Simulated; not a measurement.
ClGaH$_{2}$

Input file:

```
crystal:
  periodic: [false, false, false]
  atoms:
    - { symbol: Ga, position_ang: [0.303356, 0.0, -0.025292] }
    - { symbol: Cl, position_ang: [1.058619, 0.0, 2.043458] }
    - { symbol: H, position_ang: [1.788536, 0.0, -0.468712] }
    - { symbol: H, position_ang: [-1.192911, 0.0, -0.419254] }
basis:
  gaussian: { orbitals: def2-SVP }
hamiltonian:
  xc: pbe0
relax:
  f_tol: 0.03
  max_steps: 50
output:
  orbitals: {}
```

Command:

```sh
dft run input.yaml --threads 1 --pin off --max-ram 2048MiB --backend cpu --events-out ev --progress --plain --runs-dir out
```

The fields are those of the relaxed geometry.

All numbers below come from an electronic-structure code, RKS PBE0/def2-SVP.

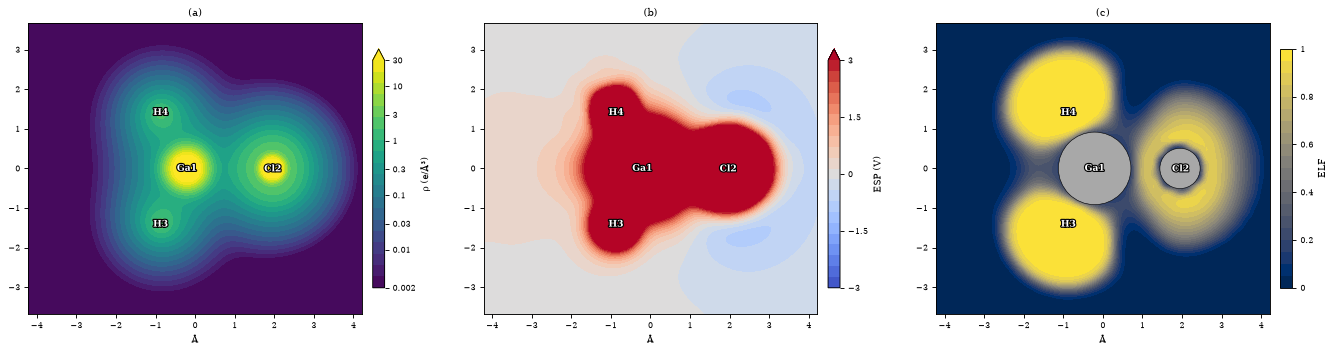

Figure 1. (a) total electron density; (b) molecular electrostatic potential; (c) ELF on the molecular plane. Grey discs cover the atomic cores in the ELF map.

Interpret the plot.

Answer.
- Atoms in the plane: Ga, Cl and H.
- Ga–Cl (2.16 Å): ρ is about 0.67 e/Å³ halfway; the ELF peaks at about 0.85 in the valence shell of Cl, 0.8 Å from its nucleus, and is about 0.55 at the midpoint.
- Ga–H (1.56 Å): the density is about 1 e/Å³ at the midpoint; the ELF climbs to about 1 towards the hydrogen.
- The ELF also peaks beside Cl2, away from the bonds: lone-pair regions.
- In this plane, outside the dense part of the molecule, the potential is most negative (−0.8 V) near Cl2.

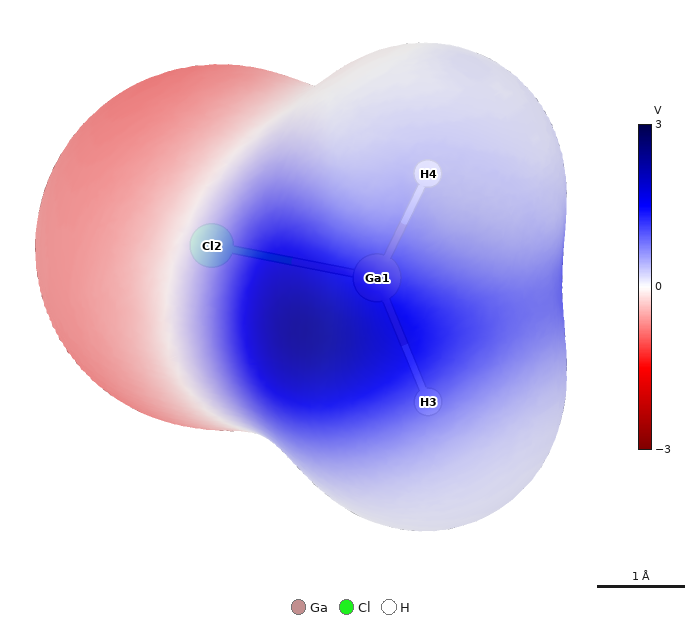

Figure 2. The electrostatic potential painted on the density surface at 0.001 e/bohr³, seen at a tilt; the colour scale runs from red (negative) to blue (positive).

Where is the surface potential most negative and most positive?

Answer. The most negative region (about −0.7 V) lies over Cl2, the most positive (about +2.2 V) over Ga1.

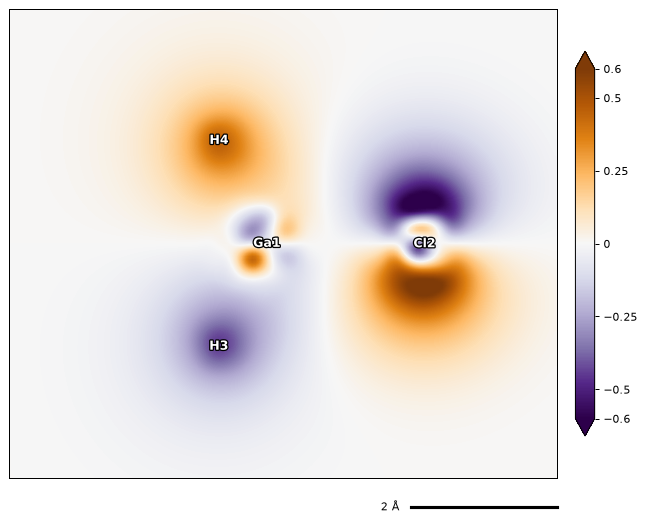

Figure 3. The HOMO on the molecular plane (values in Å⁻³ᐟ²; the overall sign is arbitrary).

Describe this orbital and give its energy.

Answer. Its weight (Hirshfeld) is mainly on Cl2 (about 60 %), Ga1 (about 15 %), H3 (about 10 %) and H4 (about 10 %); it is symmetric in the molecular plane (an in-plane orbital: σ, lone-pair or in-plane π type). Its energy is −8.32 eV.

Timing: the PBE0/def2-SVP relaxation behind this (4 atoms in its input) took 4.8 s on one thread of Intel Xeon 6975P-C (Granite Rapids), with a peak memory of 0.13 GiB. The host was shared, and the program was a development build.
